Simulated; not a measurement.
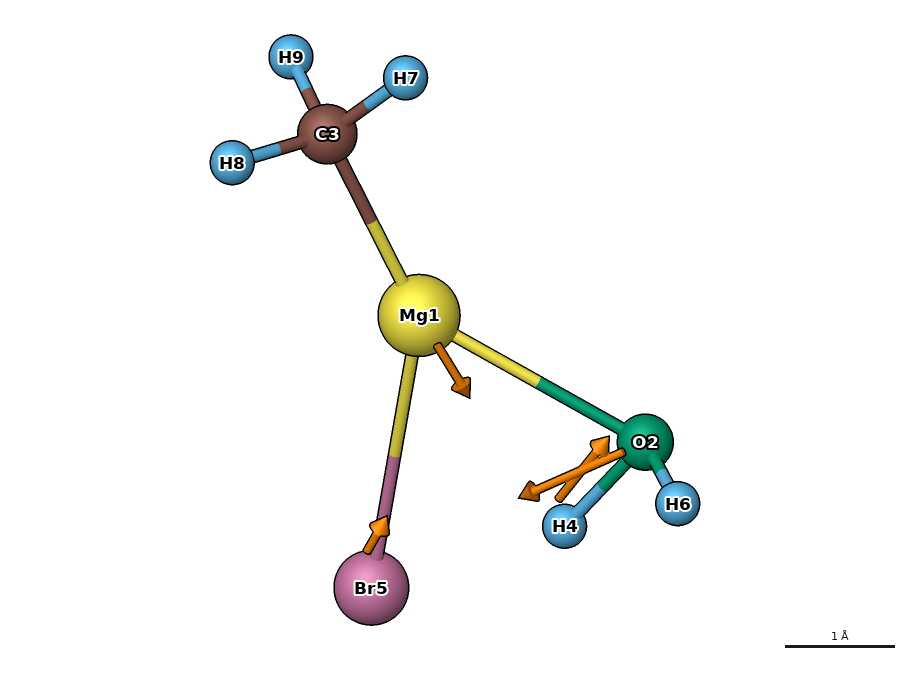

Arrows show the forces on the atoms, 0.3 Å of arrow for 1 eV/Å; forces under a tenth of the largest aren't drawn. Level of theory: PBE0-D4/def2-SVP.

On which atom is the force largest, and how large is it?

On O2: 3.95 eV/Å.

Along which bond is the force strongest?

O2–H4, now 1.266 Å: the forces pull its atoms together, so a first step downhill shortens it.

List the force components in the frame of the picture (x right, y up, z towards the viewer), in eV/Å.

```csv
atom,Fx,Fy,Fz
Mg1,1.03,−1.68,−0.86
O2,−3.28,−1.45,−1.65
C3,0.00,0.01,0.00
H4,1.59,1.98,1.66
Br5,0.65,1.14,0.83
H6,0.01,−0.01,0.00
H7,0.00,0.01,0.01
H8,0.01,−0.01,0.00
H9,0.00,0.00,0.00
```

The PBE0-D4/def2-SVP run behind this (9 atoms in its input) took 78 s of wall time on 4 threads of virtual AMD Turin. The host was shared, so the time is rough. The program was a development build.
